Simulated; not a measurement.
**Ligand exchange: BH2(CH3) + CHCl2I → BH2Cl + C2H4ClI**

Species: BH2(CH3), singlet; CHCl2I `ClC(Cl)I`, singlet; BH2Cl `BCl`, singlet; C2H4ClI `CC(Cl)I`, singlet. The partners trade CH3 for Cl: B–CH3 and C–Cl bonds give way to B–Cl and C–CH3.

Shapes, held fixed at every level: PBE0-D4/def2-TZVP. Programs: an electronic-structure code. The zero-point and thermal change to 298 K, harmonic and unscaled (PBE0-D4/def2-TZVP), is +6.6 kJ/mol.

```tsv
level	kind	ΔH(298 K) (kJ/mol)	less CCSD(T)/def2-TZVPP
HF/def2-SVP	Hartree–Fock	-167.4	-20.4
SPW92/def2-TZVPP	LDA	-134.6	+12.4
PBE-D4/def2-TZVPP	GGA	-132.1	+14.9
r2SCAN-D4/def2-TZVPP	meta-GGA	-138.9	+8.1
BHLYP-D4/def2-TZVPP	global hybrid	-143.0	+4.0
r2SCAN0-D4/def2-TZVPP	global hybrid	-143.2	+3.8
MP2/def2-SVP	perturbation theory	-166.9	-19.9
CCSD(T)/def2-TZVPP	coupled cluster or CI	-147.0	0.0
```

The highest level, CCSD(T)/def2-TZVPP, gives ΔH(298 K) = -147.0 kJ/mol; the levels span -167.4 to -132.1. The column of differences is taken from that level and isn't an error. No measured value is set beside it here. For atoms past krypton def2 sets carry core potentials with scalar relativity. Correlated rows may include outer-core shells of I, which these sets cover unevenly.

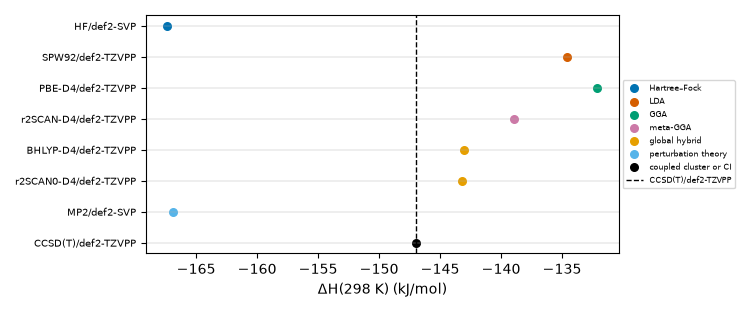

The values of the table, level by level.

Timing: 32 timed runs behind this (inputs of 4 to 8 atoms) took 0.25 s to 1.7 min of wall time each (median 2.2 s), on 2 to 4 threads (processor not recorded). Of these: CCSD(T)/def2-SVP single point (4 runs), 0.25 to 3.7 s each; PBE0-D4/def2-TZVP vibrational analysis (4 runs), 3.1 to 94 s each. This isn't a like-for-like benchmark. The program was a development build.
